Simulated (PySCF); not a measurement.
**BH8NSi2: core binding energies at several levels of theory**

Aim: compute the core binding energies of BH8NSi2 (`N[SiH2]B[SiH3]`) at several levels, and see how far they spread and what each costs.

Programs: PySCF 2.14.0, with density-fitted response routines of our own. Each step states its level of theory. These are calculated values for one molecule in the gas phase, unless marked as measured. Atoms count from 0, in the outputs and in this text.

## Step 1: The molecule as given

12 atoms, charge 0, multiplicity 1; geometry from: GFN2-xTB. The atoms were then displaced at random by about 0.01 Å, so the start is not that level's minimum.

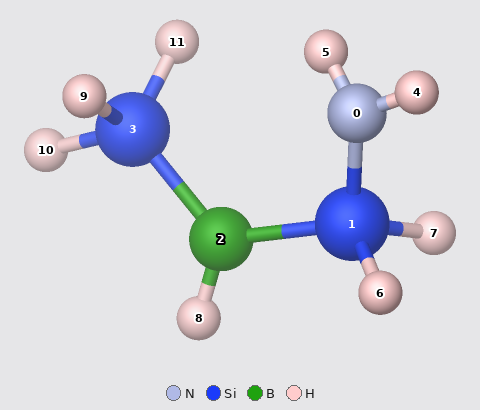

The starting geometry (nitrogen light blue, silicon blue, boron green, hydrogen pink), atoms numbered.

## Step 2: Optimising the geometry at PBE0-D3(BJ)/def2-SVP

Job settings and geometry (Å):

```
{"job": {"xc": "PBE0", "basis": "def2-SVP", "d3": "d3bj", "grid": 1, "shake": 0.01, "kind": "geom"}, "charge": 0, "multiplicity": 1}
N      1.773900     0.551290     0.410930
Si     1.154740    -0.981970    -0.076050
B     -0.818750    -0.932220    -0.049440
Si    -1.818720     0.725900    -0.035790
H      2.743920     0.721070     0.461000
H      1.307350     1.407840     0.035320
H      1.842330    -1.874980     0.885600
H      1.699620    -1.408270    -1.402570
H     -1.362080    -1.956510    -0.015770
H     -1.804130     1.407330     1.281250
H     -3.298100     0.587460    -0.318800
H     -1.380390     1.724800    -1.008170
```

Launch:

```bash
$ OMP_NUM_THREADS=1 python probes_run.py task.json out
```

The driver reads the jobs from task.json and runs them one after another.

Standard output:

```text
step   0  E = -662.76676958  max force = 0.039988
step   1  E = -662.77744178  max force = 0.003853
step   2  E = -662.77774262  max force = 0.002717
step   3  E = -662.77797235  max force = 0.001550
step   4  E = -662.77805204  max force = 0.001030
step   5  E = -662.77813293  max force = 0.000677
step   6  E = -662.77816705  max force = 0.000928
step   7  E = -662.77820096  max force = 0.000830
step   8  E = -662.77822089  max force = 0.000597
step   9  E = -662.77823187  max force = 0.000385
optimisation converged
```

Run time: 37 s. Hardware: 1 thread of Arm Neoverse V1, shared host; peak memory 0.42 GiB.

Along the way:

```tsv
step	energy from step 0 (eV)	largest force component (eV/Å)
0	0.0000	2.0563
1	-0.2904	0.1981
2	-0.2986	0.1397
3	-0.3048	0.0797
4	-0.3070	0.0530
5	-0.3092	0.0348
6	-0.3101	0.0477
7	-0.3111	0.0427
8	-0.3116	0.0307
9	-0.3119	0.0198
```

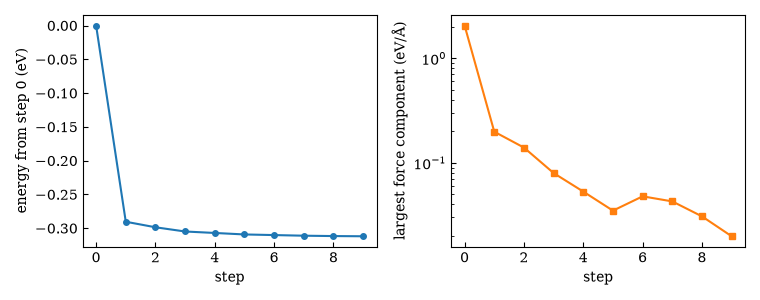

Energy and force, step by step.

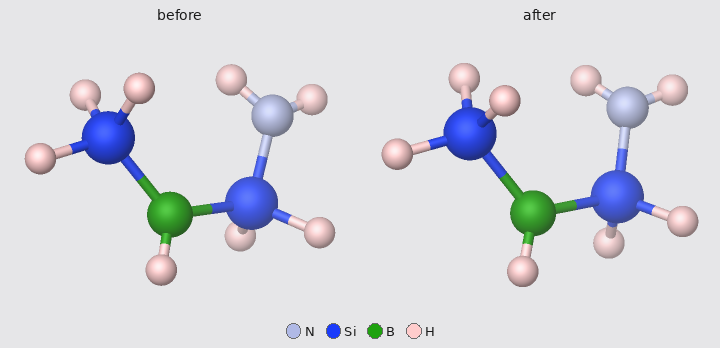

The geometry before (left) and after (right).

Close pairs (by a distance rule), those that changed most:

```tsv
bond	before (Å)	after (Å)	change (Å)
B2–Si3	1.936	2.012	+0.075
B2–H8	1.160	1.210	+0.050
Si3–H11	1.461	1.499	+0.038
Si1–B2	1.974	2.008	+0.033
N0–H5	1.045	1.015	-0.030
N0–H4	0.986	1.014	+0.028
Si3–H9	1.483	1.502	+0.019
Si1–H6	1.482	1.499	+0.018
```

The final coordinates are the input of the step that follows.

```tsv
at the end point	value
point group (found at 0.08 Å tolerance)	C1
rotational constants (GHz, main isotopes)	7.671, 2.068, 1.698
dipole moment (D)	1.10
```

## Step 3: Core-electron binding energies: SCAN, X2C

Job settings and geometry (Å):

```
{"job": {"kind": "xps"}, "charge": 0, "multiplicity": 1}
N      1.773238     0.687249     0.204920
Si     1.194763    -0.937245    -0.019059
B     -0.812185    -0.966652    -0.068026
Si    -1.875303     0.739491     0.004814
H      2.749831     0.849989     0.424057
H      1.426527     1.413059    -0.413679
H      1.712231    -1.755522     1.125747
H      1.670310    -1.642266    -1.269150
H     -1.380178    -2.035415    -0.072620
H     -1.969170     1.079919     1.465093
H     -3.266813     0.655477    -0.540087
H     -1.183945     1.883501    -0.673710
```

Level: delta-SCF UKS SCAN, pcX-2 on the ionised atom, pcseg-1 elsewhere, spin-free X2C.

Standard output:

```text
ground state, core basis on atom 0 (N), 135 functions
  cycle   1  E = -664.39716350  |g| = 4.83e-01
  cycle   2  E = -664.24918650  |g| = 9.14e-01
  cycle   3  E = -664.44640483  |g| = 8.98e-02
  cycle   4  E = -664.44882812  |g| = 2.79e-02
  cycle   5  E = -664.44908209  |g| = 1.11e-02
  cycle   6  E = -664.44913175  |g| = 2.90e-03
  cycle   7  E = -664.44913384  |g| = 6.39e-04
  cycle   8  E = -664.44913330  |g| = 7.11e-05
  E(ground) = -664.51344587 Eh
hole in N 1s of atom 0
  cycle   1  E = -648.88046517  |g| = 1.86e+00
  cycle   2  E = -648.27110230  |g| = 2.03e+00
  cycle   3  E = -649.53564275  |g| = 3.57e-01
  cycle   4  E = -649.57719501  |g| = 8.31e-02
  cycle   5  E = -649.58077843  |g| = 3.64e-02
  cycle   6  E = -649.58182453  |g| = 8.27e-03
  cycle   7  E = -649.58187591  |g| = 2.79e-03
  cycle   8  E = -649.58188274  |g| = 8.48e-04
  cycle   9  E = -649.58188229  |g| = 2.60e-04
  E(ion) = -649.64574379 Eh   <S^2> = 0.7644   hole on atom = 1.000   binding energy = 404.571 eV
ground state, core basis on atom 1 (Si), 146 functions
  cycle   1  E = -664.53170943  |g| = 2.88e-01
  cycle   2  E = -664.53176017  |g| = 4.07e-02
  cycle   3  E = -664.53168789  |g| = 3.55e-02
  cycle   4  E = -664.53188978  |g| = 1.20e-02
  cycle   5  E = -664.53192421  |g| = 1.26e-03
  cycle   6  E = -664.53192366  |g| = 8.27e-05
  E(ground) = -664.55656222 Eh
hole in Si 1s of atom 1
  cycle   1  E = -595.61343243  |g| = 4.35e+00
  cycle   2  E = -595.65203919  |g| = 2.15e+00
  cycle   3  E = -596.30542040  |g| = 7.53e-01
  cycle   4  E = -596.62390953  |g| = 3.02e-01
  cycle   5  E = -596.66115603  |g| = 1.56e-01
  cycle   6  E = -596.67308373  |g| = 2.64e-02
  cycle   7  E = -596.67340820  |g| = 5.57e-03
  cycle   8  E = -596.67342706  |g| = 2.26e-03
  cycle   9  E = -596.67343091  |g| = 5.09e-04
  cycle  10  E = -596.67342989  |g| = 2.27e-04
  E(ion) = -596.70625620 Eh   <S^2> = 0.7522   hole on atom = 1.000   binding energy = 1846.301 eV
hole in Si 2p of atom 1
  cycle   1  E = -660.27276896  |g| = 1.23e+00
  cycle   2  E = -660.07774328  |g| = 1.13e+00
  cycle   3  E = -660.54865689  |g| = 2.71e-01
  cycle   4  E = -660.59087507  |g| = 1.23e-01
  cycle   5  E = -660.59669734  |g| = 5.87e-02
  cycle   6  E = -660.59854897  |g| = 5.23e-03
  cycle   7  E = -660.59855998  |g| = 3.07e-03
  cycle   8  E = -660.59856676  |g| = 8.64e-04
  cycle   9  E = -660.59856735  |g| = 2.87e-04
  E(ion) = -660.63497002 Eh   <S^2> = 0.7518   hole on atom = 1.002   binding energy = 106.712 eV
  2p3/2 = 106.489 eV   2p1/2 = 107.112 eV
ground state, core basis on atom 2 (B), 135 functions
  cycle   1  E = -664.42492196  |g| = 4.97e-02
  cycle   2  E = -664.42480230  |g| = 3.09e-02
  cycle   3  E = -664.42503874  |g| = 1.81e-02
  cycle   4  E = -664.42514618  |g| = 4.29e-03
  cycle   5  E = -664.42515405  |g| = 7.55e-04
  cycle   6  E = -664.42515247  |g| = 1.55e-04
  E(ground) = -664.49293220 Eh
hole in B 1s of atom 2
  cycle   1  E = -656.79513642  |g| = 1.15e+00
  cycle   2  E = -654.41963867  |g| = 2.11e+00
  cycle   3  E = -656.96370384  |g| = 6.97e-01
  cycle   4  E = -657.05454682  |g| = 5.36e-01
  cycle   5  E = -657.19263983  |g| = 2.57e-01
  cycle   6  E = -657.16243731  |g| = 3.13e-01
  cycle   7  E = -657.20904074  |g| = 2.07e-01
  cycle   8  E = -657.22572596  |g| = 1.47e-01
  cycle   9  E = -657.21553712  |g| = 1.86e-01
  cycle  10  E = -657.22408945  |g| = 1.53e-01
  cycle  11  E = -657.23239035  |g| = 1.15e-01
  cycle  12  E = -657.23569306  |g| = 9.40e-02
  cycle  13  E = -657.23971052  |g| = 6.37e-02
  cycle  14  E = -657.24295167  |g| = 2.18e-02
  cycle  15  E = -657.24308013  |g| = 1.87e-02
  cycle  16  E = -657.24335094  |g| = 1.26e-02
  cycle  17  E = -657.24316629  |g| = 1.98e-02
  cycle  18  E = -657.24342598  |g| = 4.57e-03
  cycle  19  E = -657.24343656  |g| = 4.67e-03
  cycle  20  E = -657.24343599  |g| = 5.18e-03
  cycle  21  E = -657.24335433  |g| = 1.21e-02
  cycle  22  E = -657.24339860  |g| = 9.48e-03
  cycle  23  E = -657.24338317  |g| = 1.03e-02
  cycle  24  E = -657.24344326  |g| = 4.22e-03
  cycle  25  E = -657.24345845  |g| = 5.54e-04
  cycle  26  E = -657.24345693  |g| = 2.00e-04
  E(ion) = -657.31107706 Eh   <S^2> = 1.3316   hole on atom = 1.000   binding energy = 195.428 eV
ground state, core basis on atom 3 (Si), 146 functions
  cycle   1  E = -664.52627733  |g| = 2.87e-01
  cycle   2  E = -664.52628071  |g| = 3.89e-02
  cycle   3  E = -664.52620361  |g| = 3.30e-02
  cycle   4  E = -664.52648542  |g| = 7.73e-03
  cycle   5  E = -664.52650498  |g| = 1.41e-03
  cycle   6  E = -664.52650458  |g| = 2.42e-04
  E(ground) = -664.55095872 Eh
hole in Si 1s of atom 3
  cycle   1  E = -595.61376424  |g| = 4.35e+00
  cycle   2  E = -594.39990396  |g| = 2.38e+00
  cycle   3  E = -592.85858537  |g| = 2.04e+00
  cycle   4  E = -596.63814293  |g| = 2.61e-01
  cycle   5  E = -596.65710181  |g| = 1.61e-01
  cycle   6  E = -596.67537964  |g| = 3.35e-02
  cycle   7  E = -596.67603222  |g| = 1.84e-02
  cycle   8  E = -596.67629053  |g| = 4.48e-03
  cycle   9  E = -596.67630089  |g| = 1.76e-03
  cycle  10  E = -596.67630302  |g| = 5.46e-04
  cycle  11  E = -596.67630178  |g| = 1.58e-04
  E(ion) = -596.70844304 Eh   <S^2> = 0.7524   hole on atom = 1.000   binding energy = 1846.089 eV
hole in Si 2p of atom 3
  cycle   1  E = -660.27198287  |g| = 1.23e+00
  cycle   2  E = -658.97524600  |g| = 1.46e+00
  cycle   3  E = -660.22121361  |g| = 8.17e-01
  cycle   4  E = -660.57236283  |g| = 1.64e-01
  cycle   5  E = -660.59289740  |g| = 1.04e-01
  cycle   6  E = -660.59854178  |g| = 2.84e-02
  cycle   7  E = -660.59906631  |g| = 9.38e-03
  cycle   8  E = -660.59913152  |g| = 2.38e-03
  cycle   9  E = -660.59913638  |g| = 6.63e-04
  cycle  10  E = -660.59913612  |g| = 1.31e-04
  E(ion) = -660.63486755 Eh   <S^2> = 0.7522   hole on atom = 1.002   binding energy = 106.562 eV
  2p3/2 = 106.373 eV   2p1/2 = 106.997 eV
```

Run time: 34 s. Hardware: 1 thread of Arm Neoverse V1, shared host; peak memory 0.47 GiB.

The holes in one table. −ε is the ground-state orbital energy:

```tsv
hole	stands for	environment	ΔSCF (eV; 2p as the shell's mean)	−ε (eV)	⟨S²⟩
N1s on N0	N0	nitrogen bonded to Si, 2 H	404.57	385.5	0.764
Si1s on Si1	Si1	silicon bonded to B, N, 2 H	1846.30	1793.2	0.752
Si2p on Si1	Si1	silicon bonded to B, N, 2 H	106.70	96.0	0.752
B1s on B2	B2	boron bonded to 2 Si, H	195.43 (doubtful)	180.7	1.332
Si1s on Si3	Si3	silicon bonded to B, 3 H	1846.09	1793.0	0.752
Si2p on Si3	Si3	silicon bonded to B, 3 H	106.58	95.9	0.752
```

Doubtful: the ion did not converge, its hole moved, or its ⟨S²⟩ is well above 0.75.

With the spin-orbit splitting: Si1 2p3/2 106.49, 2p1/2 107.11 eV; Si3 2p3/2 106.37, 2p1/2 107.00 eV. The table gives each 2p level as the mean over the whole 2p shell (two parts 2p3/2, one part 2p1/2), which differs a little from the single hole in the log.

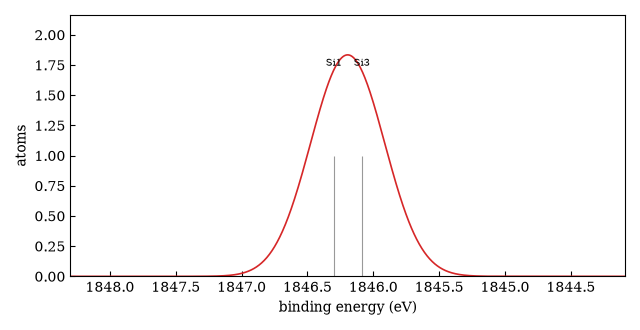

The Si1s photoelectron lines, weighted by the number of atoms. Lines are broadened to a width of 0.60 eV (Gaussian).

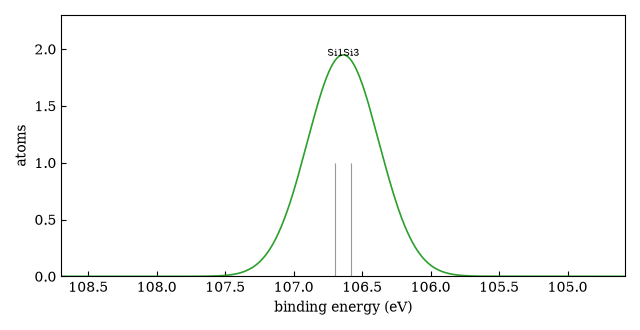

The Si2p photoelectron lines, weighted by the number of atoms. Lines are broadened to a width of 0.60 eV (Gaussian).

## Step 4: Core holes by ΔSCF: B3LYP, X2C

Settings changed since step 3:

```diff
@@ -1,2 +1,2 @@
-{"job": {"kind": "xps"}, "charge": 0, "multiplicity": 1}
+{"job": {"kind": "xps", "xc": "B3LYP"}, "charge": 0, "multiplicity": 1}
 N      1.773238     0.687249     0.204920
```

With the program's defaults for keys left out, this is: delta-SCF UKS B3LYP, pcX-2 on the ionised atom, pcseg-1 elsewhere, spin-free X2C.

Standard output:

```text
ground state, core basis on atom 0 (N), 135 functions
  cycle   1  E = -664.50851811  |g| = 4.55e-01
  cycle   2  E = -664.44373634  |g| = 7.11e-01
  cycle   3  E = -664.55321509  |g| = 4.49e-02
  cycle   4  E = -664.55377933  |g| = 1.22e-02
  cycle   5  E = -664.55383168  |g| = 3.67e-03
  cycle   6  E = -664.55383725  |g| = 5.81e-04
  cycle   7  E = -664.55383793  |g| = 1.67e-04
  E(ground) = -664.55361202 Eh
hole in N 1s of atom 0
  cycle   1  E = -648.99565841  |g| = 1.87e+00
  cycle   2  E = -648.56854859  |g| = 1.95e+00
  cycle   3  E = -649.66328485  |g| = 2.75e-01
  cycle   4  E = -649.68775776  |g| = 4.27e-02
  cycle   5  E = -649.68858059  |g| = 1.33e-02
  cycle   6  E = -649.68871864  |g| = 3.08e-03
  cycle   7  E = -649.68872529  |g| = 9.24e-04
  cycle   8  E = -649.68872612  |g| = 3.53e-04
  E(ion) = -649.68851247 Eh   <S^2> = 0.7584   hole on atom = 1.000   binding energy = 404.500 eV
ground state, core basis on atom 1 (Si), 146 functions
  cycle   1  E = -664.60991061  |g| = 1.65e-01
  cycle   2  E = -664.61002892  |g| = 3.76e-02
  cycle   3  E = -664.61009286  |g| = 2.03e-02
  cycle   4  E = -664.61014807  |g| = 5.48e-03
  cycle   5  E = -664.61015466  |g| = 8.31e-04
  cycle   6  E = -664.61015376  |g| = 4.43e-05
  E(ground) = -664.61009992 Eh
hole in Si 1s of atom 1
  cycle   1  E = -595.72946986  |g| = 4.39e+00
  cycle   2  E = -596.03927892  |g| = 2.02e+00
  cycle   3  E = -596.61418138  |g| = 6.01e-01
  cycle   4  E = -596.77610345  |g| = 2.54e-01
  cycle   5  E = -596.80375714  |g| = 1.02e-01
  cycle   6  E = -596.80867686  |g| = 8.40e-03
  cycle   7  E = -596.80871419  |g| = 1.66e-03
  cycle   8  E = -596.80871546  |g| = 3.92e-04
  E(ion) = -596.80858298 Eh   <S^2> = 0.7517   hole on atom = 1.000   binding energy = 1844.973 eV
hole in Si 2p of atom 1
  cycle   1  E = -660.35866574  |g| = 1.23e+00
  cycle   2  E = -660.34127234  |g| = 1.00e+00
  cycle   3  E = -660.66832305  |g| = 1.89e-01
  cycle   4  E = -660.68500273  |g| = 9.50e-02
  cycle   5  E = -660.68850797  |g| = 3.38e-02
  cycle   6  E = -660.68910313  |g| = 1.87e-03
  cycle   7  E = -660.68910617  |g| = 5.85e-04
  cycle   8  E = -660.68910719  |g| = 1.99e-04
  E(ion) = -660.68896134 Eh   <S^2> = 0.7521   hole on atom = 1.002   binding energy = 106.700 eV
  2p3/2 = 106.480 eV   2p1/2 = 107.099 eV
ground state, core basis on atom 2 (B), 135 functions
  cycle   1  E = -664.53228461  |g| = 3.41e-02
  cycle   2  E = -664.53229865  |g| = 1.41e-02
  cycle   3  E = -664.53233222  |g| = 1.06e-02
  cycle   4  E = -664.53235957  |g| = 2.61e-03
  cycle   5  E = -664.53236224  |g| = 2.43e-04
  E(ground) = -664.53213048 Eh
hole in B 1s of atom 2
  cycle   1  E = -656.88998613  |g| = 1.15e+00
  cycle   2  E = -654.67709968  |g| = 2.06e+00
  cycle   3  E = -657.08225391  |g| = 6.83e-01
  cycle   4  E = -657.29800882  |g| = 2.22e-01
  cycle   5  E = -657.31528568  |g| = 1.44e-01
  cycle   6  E = -657.33002111  |g| = 2.52e-02
  cycle   7  E = -657.33042793  |g| = 3.66e-02
  cycle   8  E = -657.33091211  |g| = 3.20e-02
  cycle   9  E = -657.33186773  |g| = 2.13e-02
  cycle  10  E = -657.33227995  |g| = 4.97e-03
  cycle  11  E = -657.33229910  |g| = 1.01e-03
  cycle  12  E = -657.33230259  |g| = 5.99e-04
  cycle  13  E = -657.33230483  |g| = 3.04e-04
  E(ion) = -657.33208903 Eh   <S^2> = 1.0987   hole on atom = 1.000   binding energy = 195.923 eV
ground state, core basis on atom 3 (Si), 146 functions
  cycle   1  E = -664.60462797  |g| = 1.63e-01
  cycle   2  E = -664.60471852  |g| = 3.14e-02
  cycle   3  E = -664.60475914  |g| = 1.60e-02
  cycle   4  E = -664.60478864  |g| = 3.28e-03
  cycle   5  E = -664.60479198  |g| = 6.39e-04
  cycle   6  E = -664.60479187  |g| = 4.05e-05
  E(ground) = -664.60459468 Eh
hole in Si 1s of atom 3
  cycle   1  E = -595.72994201  |g| = 4.39e+00
  cycle   2  E = -595.36216061  |g| = 2.22e+00
  cycle   3  E = -596.16165477  |g| = 1.01e+00
  cycle   4  E = -596.77981788  |g| = 2.65e-01
  cycle   5  E = -596.79923039  |g| = 1.56e-01
  cycle   6  E = -596.81142704  |g| = 2.21e-02
  cycle   7  E = -596.81169865  |g| = 4.96e-03
  cycle   8  E = -596.81171627  |g| = 1.83e-03
  cycle   9  E = -596.81171906  |g| = 4.21e-04
  E(ion) = -596.81158733 Eh   <S^2> = 0.7518   hole on atom = 1.000   binding energy = 1844.742 eV
hole in Si 2p of atom 3
  cycle   1  E = -660.35781557  |g| = 1.22e+00
  cycle   2  E = -660.36006950  |g| = 9.65e-01
  cycle   3  E = -660.67517152  |g| = 1.33e-01
  cycle   4  E = -660.68778170  |g| = 4.60e-02
  cycle   5  E = -660.68922547  |g| = 1.30e-02
  cycle   6  E = -660.68933727  |g| = 2.57e-03
  cycle   7  E = -660.68934138  |g| = 1.31e-03
  cycle   8  E = -660.68934305  |g| = 4.70e-04
  E(ion) = -660.68919452 Eh   <S^2> = 0.7524   hole on atom = 1.002   binding energy = 106.543 eV
  2p3/2 = 106.357 eV   2p1/2 = 106.976 eV
```

It took 34 s on 1 thread of Arm Neoverse V1, shared host; peak memory 0.55 GiB.

The holes in one table. −ε is the ground-state orbital energy:

```tsv
hole	stands for	environment	ΔSCF (eV; 2p as the shell's mean)	−ε (eV)	⟨S²⟩
N1s on N0	N0	nitrogen bonded to Si, 2 H	404.50	389.2	0.758
Si1s on Si1	Si1	silicon bonded to B, N, 2 H	1844.97	1802.7	0.752
Si2p on Si1	Si1	silicon bonded to B, N, 2 H	106.69	98.6	0.752
B1s on B2	B2	boron bonded to 2 Si, H	195.92 (doubtful)	184.2	1.099
Si1s on Si3	Si3	silicon bonded to B, 3 H	1844.74	1802.5	0.752
Si2p on Si3	Si3	silicon bonded to B, 3 H	106.56	98.5	0.752
```

Doubtful: the ion did not converge, its hole moved, or its ⟨S²⟩ is well above 0.75.

With the spin-orbit splitting: Si1 2p3/2 106.48, 2p1/2 107.10 eV; Si3 2p3/2 106.36, 2p1/2 106.98 eV. The table gives each 2p level as the mean over the whole 2p shell (two parts 2p3/2, one part 2p1/2), which differs a little from the single hole in the log.

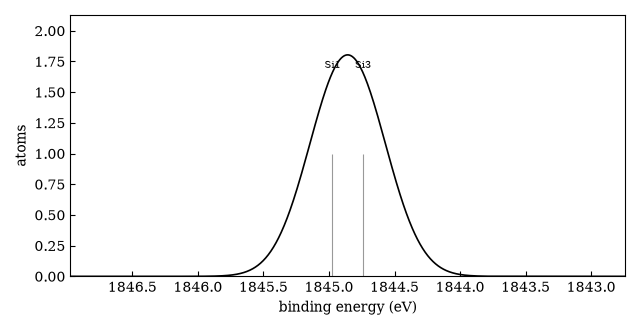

The Si1s photoelectron lines, weighted by the number of atoms. Lines are broadened to a width of 0.60 eV (Gaussian).

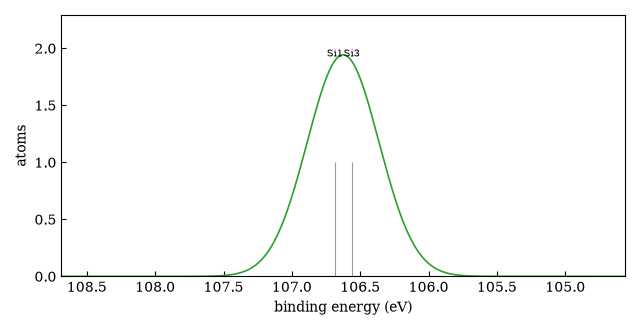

The Si2p photoelectron lines, weighted by the number of atoms. Lines are broadened to a width of 0.60 eV (Gaussian).

(Continued in part 2 of 4.)
